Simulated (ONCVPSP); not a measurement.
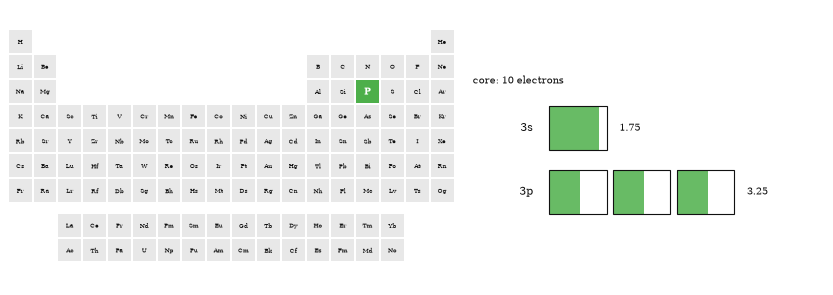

*Left, the place of phosphorus in the periodic table; right, the valence shells of the reference configuration: a box for each of the 2l + 1 orbitals, shaded by the share of the shell that is filled, with the electron count at the right.*

P: pseudopotential generation

- system: phosphorus (P, Z = 15), core [Ne], reference valence 3s1.75 3p3.25, valence charge 5.
- method: ONCV potential, PBE, scalar-relativistic, made with ONCVPSP 4.0.1

## Input file
```
# ATOM AND REFERENCE CONFIGURATION
# atsym  z   nc   nv     iexc    psfile
  P 15.00    3    2        4      upf
#
#   n    l    f
    1    0    2.00
    2    0    2.00
    2    1    6.00
    3    0    1.75
    3    1    3.25
#
# PSEUDOPOTENTIAL AND OPTIMIZATION
# lmax
    2
#
#   l,   rc,      ep,       ncon, nbas, qcut
    0    1.45    0.00    3    7    4.90
    1    1.35    0.00    4    8    5.90
    2    1.55    0.43    4    8    6.40
#
# LOCAL POTENTIAL
# lloc, lpopt,  rc(5),   dvloc0
    4    5    1.20    2.00
#
# VANDERBILT-KLEINMAN-BYLANDER PROJECTORs
# l, nproj, debl
    0    3    0.40
    1    3    2.70
    2    1    2.10
#
# MODEL CORE CHARGE
# icmod, fcfact, rcfact
    0    0.00    0.00
#
# LOG DERIVATIVE ANALYSIS
# epsh1, epsh2, depsh
   -2.00    5.00    0.02
#
# OUTPUT GRID
# rlmax, drl
    6.00    0.01
#
# TEST CONFIGURATIONS
# ncnf
    4
# nvcnf
#   n    l    f
    2
    3    0    2.00
    3    1    3.00
#
    2
    3    0    2.00
    3    1    2.00
#
    2
    3    0    2.00
    3    1    1.00
#
    2
    3    0    1.00
    3    1    3.00
#
```

Hardware: 1 CPU thread, shared host.

Command:
```bash
oncvpsp.x < P.dat > P.out
```

## Output (extracts)
```
ONCVPSP  (Optimized Norm-Conservinng Vanderbilt PSeudopotential)
scalar-relativistic version 4.0.1

#   n    l    f        energy (Ha)
    1    0    2.00    -7.6606774E+01
    2    0    2.00    -6.4085106E+00
    2    1    6.00    -4.5893940E+00
    3    0    1.75    -5.2008101E-01
    3    1    3.25    -2.0773333E-01

Reference configufation results
  iterations    27
  all-electron total energy (Ha)   -3.41824226D+02

Begin loop to  construct optimized pseudo wave functions
and semi-local pseudopoentials for all angular momenta

WARNING wellstate: negative energy specified for n= 4 l=  0
WARNING scattering state with energy  0.25000000
WARNING will be used for the first projector

   Wellstate for l =  0  n =  4
     eigenvalue =   0.2500
     asymptotic potential =   0.7500
     half-point radius =  5.4993

   Wellstate for l =  0  n =  5
     eigenvalue =   0.6500
     asymptotic potential =   1.1500
     half-point radius =  6.7945

Calculating optimized projector #   1

 for l=   0

    Fraction of norm inside rc  0.291202
    Optimizing pswf for qcut=   4.89 a_B^-1,  ecut=  11.98 Ha
    Residual kinetic energy error=  2.10D-04 Ha

    Energy error per electron        Cutoff
         Ha          eV             Ha
         0.01000     0.27211        7.00
         0.00100     0.02721       10.21
         0.00010     0.00272       15.40
         0.00001     0.00027       54.32

Calculating optimized projector #   2

 for l=   0

    Fraction of norm inside rc  0.085820
    Optimizing pswf for qcut=   4.89 a_B^-1,  ecut=  11.98 Ha
    Residual kinetic energy error=  1.66D-04 Ha

    Energy error per electron        Cutoff
         Ha          eV             Ha
         0.01000     0.27211        6.03
         0.00100     0.02721        9.32
         0.00010     0.00272       18.17
         0.00001     0.00027       86.63

Calculating optimized projector #   3

 for l=   0

    Fraction of norm inside rc  0.061804
    Optimizing pswf for qcut=   4.89 a_B^-1,  ecut=  11.98 Ha
    Residual kinetic energy error=  1.64D-04 Ha

    Energy error per electron        Cutoff
         Ha          eV             Ha
         0.01000     0.27211        6.05
         0.00100     0.02721        9.40
         0.00010     0.00272       16.36
         0.00001     0.00027      115.17

   Wellstate for l =  1  n =  5
     eigenvalue =   2.4923
     asymptotic potential =   2.9923
     half-point radius =  3.5079

   Wellstate for l =  1  n =  6
     eigenvalue =   5.1923
     asymptotic potential =   5.6923
     half-point radius =  3.2098

Calculating optimized projector #   1

 for l=   1

    Fraction of norm inside rc  0.136077
    Optimizing pswf for qcut=   5.91 a_B^-1,  ecut=  17.45 Ha
    Residual kinetic energy error=  4.47D-04 Ha

    Energy error per electron        Cutoff
         Ha          eV             Ha
         0.01000     0.27211        3.01
         0.00100     0.02721        4.97
         0.00010     0.00272       91.85
         0.00001     0.00027      115.19

Calculating optimized projector #   2

 for l=   1

    Fraction of norm inside rc  0.101180
    Optimizing pswf for qcut=   5.91 a_B^-1,  ecut=  17.45 Ha
    Residual kinetic energy error=  2.23D-02 Ha

    Energy error per electron        Cutoff
         Ha          eV             Ha
         0.01000     0.27211       29.40
         0.00100     0.02721      135.06
         0.00010     0.00272      155.62
         0.00001     0.00027      206.93

Calculating optimized projector #   3

 for l=   1

    Fraction of norm inside rc  0.068876
    Optimizing pswf for qcut=   5.91 a_B^-1,  ecut=  17.45 Ha
    Residual kinetic energy error=  2.09D-02 Ha

    Energy error per electron        Cutoff
         Ha          eV             Ha
         0.01000     0.27211       78.11
         0.00100     0.02721      184.59
         0.00010     0.00272      212.98
         0.00001     0.00027      304.74

   Wellstate for l =  2  n =  3
     eigenvalue =   0.4300
     asymptotic potential =   0.9300
     half-point radius =  2.9540

Calculating optimized projector #   1

 for l=   2

    Fraction of norm inside rc  0.256480
    Optimizing pswf for qcut=   6.39 a_B^-1,  ecut=  20.41 Ha
    Residual kinetic energy error=  5.53D-04 Ha

    Energy error per electron        Cutoff
         Ha          eV             Ha
         0.01000     0.27211       13.08
         0.00100     0.02721       18.85
         0.00010     0.00272       58.25
         0.00001     0.00027       96.96

Construct Vanderbilt / Kleinmman-Bylander projectors

B matrix Hermiticity error, ll=   0
   1   2    2.8191E-05
   1   3   -3.8748E-05
   2   3    8.0873E-06

  Orthonormal projector coefficients -7.2302E+01  5.8775E+00  9.3899E-01

B matrix Hermiticity error, ll=   1
   1   2   -1.0340E-04
   1   3    2.0048E-04
   2   3    1.1723E-04

  Orthonormal projector coefficients -6.4330E+01  1.7364E+01  1.4070E+00

Pseudoatom total energy   -6.323908

Diagnostic tests using Vanderbilt-Kleinman-Bylander pseudopotentials
  1 or more projectors used as specified by nproj input data

   l    rcore       rmatch      e in        delta e   norm test  slope test

   0   1.4550312   1.4992091  -0.5200810   0.0000043   1.0000159   0.9998498
   0   1.4550312   1.4992091   0.2500000   0.0001539   1.0000272   1.0000272
   0   1.4550312   1.4992091   0.6500000   0.0002343   1.0000438   1.0000438

   1   1.3542428   1.3953606  -0.2077333   0.0000048   1.0000295   1.0000217
   1   1.3542428   1.3953606   2.4922667   0.0000206   1.0002229   1.0002229
   1   1.3542428   1.3953606   5.1922667   0.0000064   1.0002943   1.0002943

   2   1.5539967   1.6011794   0.4300000   0.0000109   1.0000028   1.0000028

 Testing for bound ghosts
   n   l    E NL Schr. Eq   E Basis Diag.   E Cutoff

       0                       -4.748391    122.93  WARNING - GHOST(-)
   1   0       -0.520077       -0.507597    122.93

       1                       -3.188239    213.95  WARNING - GHOST(-)
   2   1       -0.207728       -0.147319    213.95

 Testing for highly-localized positive-energy ghosts
       l    <radius>/rc     E Basis Diag.   E Cutoff

       0        0.797630       18.190765    122.93  WARNING - GHOST(+)

       0        0.985690       36.406380    122.93  WARNING - GHOST(+)

       1        0.436158      112.065875    213.95  WARNING - GHOST(+)

Test configuration 0

   n   l     f        eae           eps        diff
   1   0  2.0000  -76.60677396
   2   0  2.0000   -6.40851063
   2   1  6.0000   -4.58939403
   3   0  1.7500   -0.52008101   -0.52007670    4.31D-06
   3   1  3.2500   -0.20773333   -0.20772848    4.85D-06

    Total energies and differences
      AE_ref= -3.41824226D+02  AE_tst= -3.41824226D+02  dif=  0.00D+00
      PS_ref= -6.32390788D+00  PS_tst= -6.32390788D+00  dif= -2.66D-14
      PSP excitation error=  2.66D-14

Test configuration 1

   n   l     f        eae           eps        diff
   1   0  2.0000  -76.59189075
   2   0  2.0000   -6.39406272
   2   1  6.0000   -4.57504848
   3   0  2.0000   -0.51336413   -0.51340208   -3.79D-05
   3   1  3.0000   -0.20237180   -0.20237710   -5.30D-06

    Total energies and differences
      AE_ref= -3.41824226D+02  AE_tst= -3.41902143D+02  dif= -7.79D-02
      PS_ref= -6.32390788D+00  PS_tst= -6.40183055D+00  dif= -7.79D-02
      PSP excitation error=  6.19D-06

Test configuration 2

   n   l     f        eae           eps        diff
   1   0  2.0000  -76.99054902
   2   0  2.0000   -6.78485345
   2   1  6.0000   -4.96658816
   3   0  2.0000   -0.85579034   -0.85579444   -4.10D-06
   3   1  2.0000   -0.52239719   -0.52244606   -4.89D-05

    Total energies and differences
      AE_ref= -3.41824226D+02  AE_tst= -3.41544589D+02  dif=  2.80D-01
      PS_ref= -6.32390788D+00  PS_tst= -6.04422255D+00  dif=  2.80D-01
      PSP excitation error= -4.81D-05

Test configuration 3

   n   l     f        eae           eps        diff
   1   0  2.0000  -77.48150135
   2   0  2.0000   -7.25895834
   2   1  6.0000   -5.44219278
   3   0  2.0000   -1.24787342   -1.24745692    4.17D-04
   3   1  1.0000   -0.89209700   -0.89190343    1.94D-04

    Total energies and differences
      AE_ref= -3.41824226D+02  AE_tst= -3.40840950D+02  dif=  9.83D-01
      PS_ref= -6.32390788D+00  PS_tst= -5.34057157D+00  dif=  9.83D-01
      PSP excitation error= -5.96D-05

Test configuration 4

   n   l     f        eae           eps        diff
   1   0  2.0000  -77.04632613
   2   0  2.0000   -6.83943225
   2   1  6.0000   -5.02065518
   3   0  1.0000   -0.88118621   -0.88084473    3.41D-04
   3   1  3.0000   -0.54429044   -0.54418435    1.06D-04

    Total energies and differences
      AE_ref= -3.41824226D+02  AE_tst= -3.41209421D+02  dif=  6.15D-01
      PS_ref= -6.32390788D+00  PS_tst= -5.70918352D+00  dif=  6.15D-01
      PSP excitation error=  8.09D-05
```

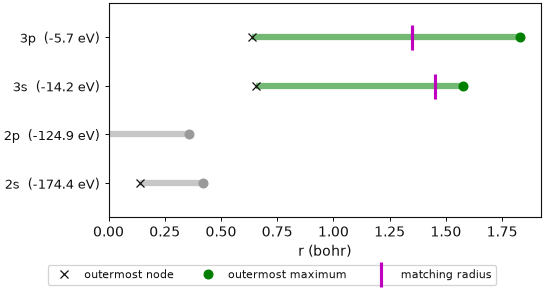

*Outer shells of the all-electron reference atom: each bar runs from the outermost node (or the nucleus) to the outermost maximum of u(r); the tick is the radius chosen for the pseudo-wave. Shells without a tick have no pseudo-wave of their own. Levels, nodes and maxima are from ld1.x, scalar-relativistic.*

- Radii against the shells: 3s: 1.45 bohr, between node and maximum; 3p: 1.35 bohr, between node and maximum.

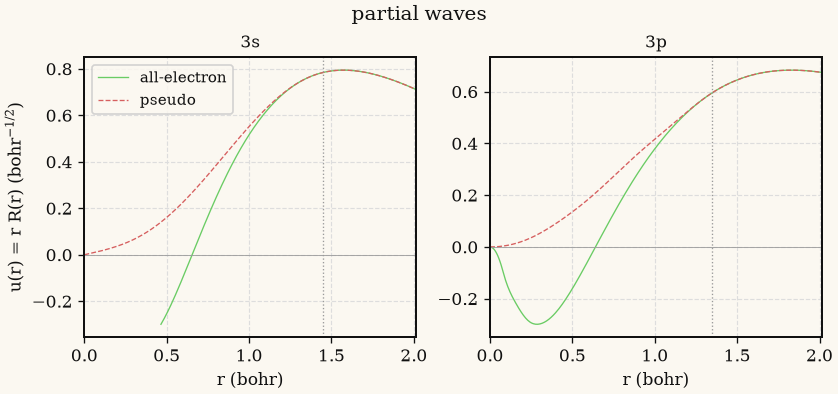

*Partial waves u(r) = r R(r), all-electron (solid) and pseudo (dashed). Dotted lines mark the matching radii. The innermost oscillations of some all-electron curves aren't drawn.*

Pseudo-waves: 3s has no node; 3p has no node.

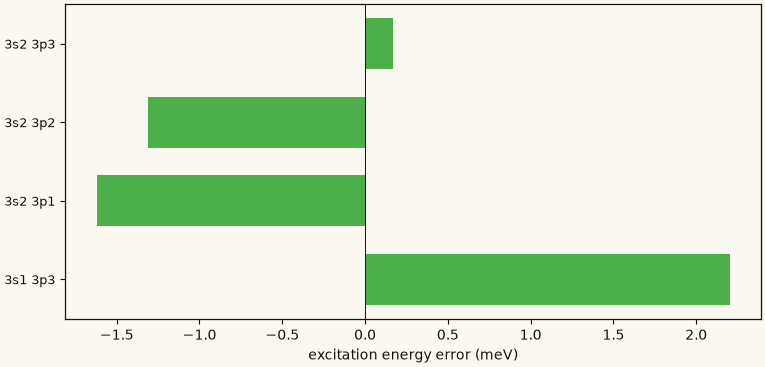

*Errors, all-electron minus pseudo, of the energies of valence configurations relative to the unpolarised reference 3s1.75 3p3.25.*

- Worst configuration: 3s1 3p3 (charge +1): the error is +2.2 meV on an all-electron energy of +16.73 eV relative to the reference, or 0.013 %.
- Errors in meV: 3s2 3p3: +0.2; 3s2 3p2: -1.3; 3s2 3p1: -1.6; 3s1 3p3: +2.2. The potential isn't sound: its ghost test gives GHOST(-) flagged for s at -129.2 eV, p at -86.8 eV; no localised positive-energy state flagged (flags above 300 eV left out).

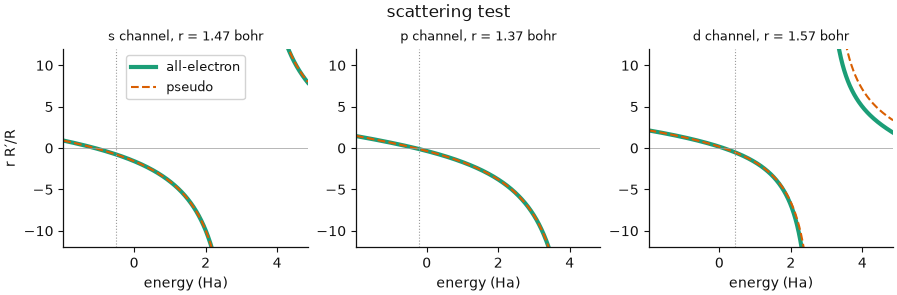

*Logarithmic derivatives r R′/R at the test radius against energy, all-electron atom (solid) and pseudo-atom (dashed). Here R(r) is the radial function. The dotted line marks the reference energy of the channel. Not drawn: f: not judged.*

- Zeros of the logarithmic derivative: s: all-electron -1.1 Ha, pseudo -1.1 Ha; p: all-electron -0.3 Ha, pseudo -0.3 Ha; d: all-electron 0.1 Ha, pseudo 0.1 Ha.
- Ghost states: the plot shows none: pseudo and all-electron curves have the same branches in all channels drawn. The separate test gives: GHOST(-) flagged for s at -129.2 eV, p at -86.8 eV; no localised positive-energy state flagged (flags above 300 eV left out). The bound ghosts lie below the range of the plot.

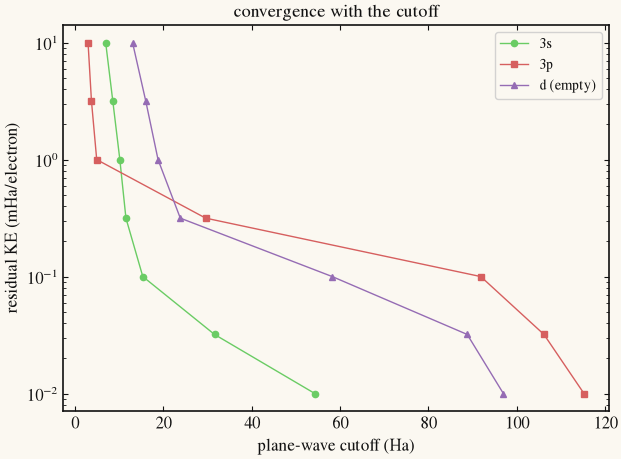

*Residual kinetic energy of the pseudo-waves (the first of each channel, and further valence shells) beyond the plane-wave cutoff, as the generator prints it.*

- Cutoffs for 1 mHa per electron: d (empty): 19 Ha; 3s: 10 Ha; 3p: 5.0 Ha.
- Hardest wave at 1 mHa per electron: d (empty), with rc = 1.55 bohr and qcut = 6.4 1/bohr. The optimisation minimises, but can't always remove, the kinetic energy above qcut²/2 = 20.5 Ha, and a larger rc would as a rule soften the wave at some cost in transferability.
- Cutoffs for the occupied states: 10 Ha for 1 mHa and 92 Ha for 0.1 mHa per electron. The first is set by 3s.

## Key numbers

- outcome: generated, with a ghost state
- cutoffs needed: 10 Ha and 92 Ha (the cutoffs at which the residual kinetic energy of the hardest occupied pseudo-wave falls to 1 and 0.1 mHa per electron); the channels without a valence shell are harder: d needs 19 Ha for 1 mHa
- ghost test: GHOST(-) flagged for s at -129.2 eV, p at -86.8 eV; no localised positive-energy state flagged (flags above 300 eV left out)
- largest excitation error: +2.2 meV (all-electron minus pseudo) for 3s1 3p3, out of 4 test configurations
- range over which the phases arctan(r R′/R) at the test radius agree within 0.05 rad (a looser test near the poles than one of phase shifts): s: over the whole range computed; p: over the whole range computed; d: up to about 3.9 Ha; f: not judged, local potential alone
- wall time: 6.9 s

## Remarks

The potential has a bound ghost state, so it can't be used as it stands. Warnings of the program, in the generation or the tests: wellstate: negative energy specified for n= 4 l= 0.
